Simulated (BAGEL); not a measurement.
**SiHBrO (SMILES O[Si]Br) at HF/3-21G (density fitting with qzvpp-jkfit)**

Aim: the vertical singlet–triplet gap of SiHBrO at HF/3-21G (density fitting with qzvpp-jkfit), from 2 runs. 

The results are computed with BAGEL 1.2.2.

### 1 The structure to begin with

SiHBrO: 4 atoms, total charge 0, spin state singlet. As SMILES, `O[Si]Br`. The coordinates come from a PBE0-D4/def2-TZVP relaxation.

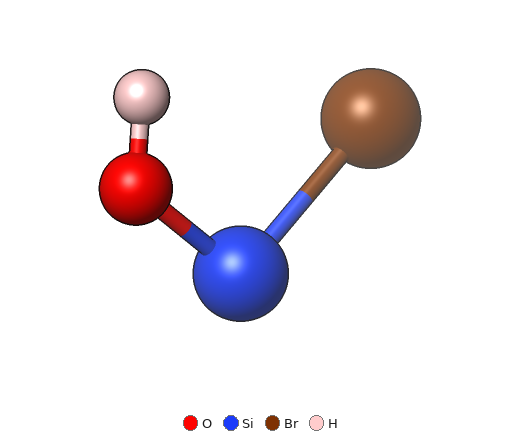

The structure, seen from a chosen angle (oxygen red, silicon blue, bromine brown, hydrogen pink).

### 2 A single-point energy at HF/3-21G (density fitting with qzvpp-jkfit)

Input file input.json:

```json
{ "bagel": [

{
  "title": "molecule",
  "basis": "3-21g",
  "df_basis": "qzvpp-jkfit",
  "angstrom": true,
  "geometry": [
    { "atom": "O", "xyz": [      -0.885200,       0.465100,      -0.454500 ] },
    { "atom": "Si", "xyz": [      -0.590500,      -0.799600,       0.539800 ] },
    { "atom": "Br", "xyz": [       1.692600,      -0.725200,       0.691600 ] },
    { "atom": "H", "xyz": [      -0.161400,       0.999400,      -0.797200 ] }
  ]
},

{
  "title": "hf"
},

{
  "title": "print",
  "file": "orbitals.molden",
  "orbitals": true
}

]}
```

On the command line:

```console
$ BAGEL_NUM_THREADS=1 BAGEL input.json > input.out
```

Log:

```text
* using 1 threads per process

  ===============================================================
  ===============================================================

  *** Geometry ***

  { "atom" : "O", "xyz" : [     -1.672786,      0.878912,     -0.858881 ] },
  { "atom" : "Si", "xyz" : [     -1.115883,     -1.511025,      1.020074 ] },
  { "atom" : "Br", "xyz" : [      3.198550,     -1.370429,      1.306935 ] },
  { "atom" : "H", "xyz" : [     -0.305002,      1.888592,     -1.506490 ] },

  Number of auxiliary basis functions:      489

  Since a DF basis is specified, we compute 2- and 3-index integrals:
    o Being stored without compression. Storage requirement is 0.008 GB

  Number of basis functions:       46
  Number of electrons      :       58

    * METHOD: MOLECULE                             0.18

  *** RHF ***

  === Nuclear Repulsion ===
   211.8400141371

      * DIIS with orbital gradients will be used.

  === RHF iteration (3-21g) ===
      0      -2922.41816273          0.02509875           0.05
      1      -2922.49122339          0.01721211           0.04
      2      -2922.53175236          0.00105921           0.04
      3      -2922.53232709          0.00032684           0.05
      4      -2922.53240675          0.00010340           0.04
      5      -2922.53241752          0.00002240           0.04
      6      -2922.53241785          0.00000501           0.05
      7      -2922.53241787          0.00000146           0.04
      8      -2922.53241787          0.00000063           0.04
      9      -2922.53241787          0.00000013           0.04
     10      -2922.53241787          0.00000003           0.04
     11      -2922.53241787          0.00000001           0.04
     12      -2922.53241787          0.00000000           0.05
    * SCF iteration converged.

    * Permanent dipole moment:
           (    0.365009,    -0.342267,     0.295345) a.u.

    * METHOD: HF                                   0.73

    * METHOD: PRINT                                0.01

  ===============================================================
```

It took 1.1 s on 1 thread of Arm Neoverse V1, shared host.

### 3 The triplet, same level

Input file calc.json:

```json
{ "bagel": [

{
  "title": "molecule",
  "basis": "3-21g",
  "df_basis": "qzvpp-jkfit",
  "angstrom": "true",
  "geometry": [
    { "atom": "O", "xyz": [   -0.885200,    0.465100,   -0.454500 ] },
    { "atom": "Si", "xyz": [   -0.590500,   -0.799600,    0.539800 ] },
    { "atom": "Br", "xyz": [    1.692600,   -0.725200,    0.691600 ] },
    { "atom": "H", "xyz": [   -0.161400,    0.999400,   -0.797200 ] }
  ]
},
{ "title": "uhf", "nopen": 2 },
{ "title": "print", "file": "orbitals.molden", "orbitals": "true" }

]}
```

On the command line:

```console
$ BAGEL_NUM_THREADS=1 BAGEL calc.json > calc.out
```

Log:

```text
* using 1 threads per process

  ===============================================================
  ===============================================================

  *** Geometry ***

  { "atom" : "O", "xyz" : [     -1.672786,      0.878912,     -0.858881 ] },
  { "atom" : "Si", "xyz" : [     -1.115883,     -1.511025,      1.020074 ] },
  { "atom" : "Br", "xyz" : [      3.198550,     -1.370429,      1.306935 ] },
  { "atom" : "H", "xyz" : [     -0.305002,      1.888592,     -1.506490 ] },

  Number of auxiliary basis functions:      489

  Since a DF basis is specified, we compute 2- and 3-index integrals:
    o Being stored without compression. Storage requirement is 0.008 GB

  Number of basis functions:       46
  Number of electrons      :       58

    * METHOD: MOLECULE                             0.18

  *** Open-shell HF ***

  === Nuclear Repulsion ===
   211.8400141371

      * DIIS with orbital gradients will be used.

  === UHF iteration (3-21g) ===
      0      -2922.32819738          0.04761366           0.09
      1      -2922.41452614          0.02839412           0.09
      2      -2922.43647784          0.01753545           0.09
      3      -2922.44733353          0.00101953           0.09
      4      -2922.44777218          0.00041033           0.09
      5      -2922.44787322          0.00017985           0.09
      6      -2922.44790850          0.00007152           0.09
      7      -2922.44791739          0.00002911           0.09
      8      -2922.44791885          0.00001207           0.09
      9      -2922.44791902          0.00000493           0.09
     10      -2922.44791905          0.00000190           0.09
     11      -2922.44791906          0.00000083           0.09
     12      -2922.44791907          0.00000039           0.09
     13      -2922.44791907          0.00000020           0.09
     14      -2922.44791907          0.00000014           0.09
     15      -2922.44791907          0.00000007           0.09
     16      -2922.44791907          0.00000003           0.09
     17      -2922.44791907          0.00000001           0.09
     18      -2922.44791907          0.00000001           0.09
    * SCF iteration converged.

    * S^2 (UHF) is 2.0052

    * Permanent dipole moment:
           (    0.440812,     0.198967,    -0.111765) a.u.

    * METHOD: UHF                                  1.91

    * METHOD: PRINT                                0.01

  ===============================================================
```

Wall time 2.2 s (1 thread of Arm Neoverse V1, shared host).

### 4 Summary of results

Level: HF/3-21G (density fitting with qzvpp-jkfit).

| quantity | value |
| --- | --- |
| singlet: total energy | -2922.53242 Eh |
| singlet: dipole moment | 1.48 D |
| singlet: HOMO energy | -9.82 eV |
| singlet: LUMO energy | 0.86 eV |
| singlet: HOMO–LUMO gap | 10.68 eV |
| triplet: total energy | -2922.44792 Eh |
| triplet: dipole moment | 1.26 D |
| triplet: ⟨S²⟩ | 2.005 |
| vertical energy of the triplet above the singlet | 2.299 eV |

At this shape the triplet lies 2.30 eV (53 kcal/mol) above the singlet.
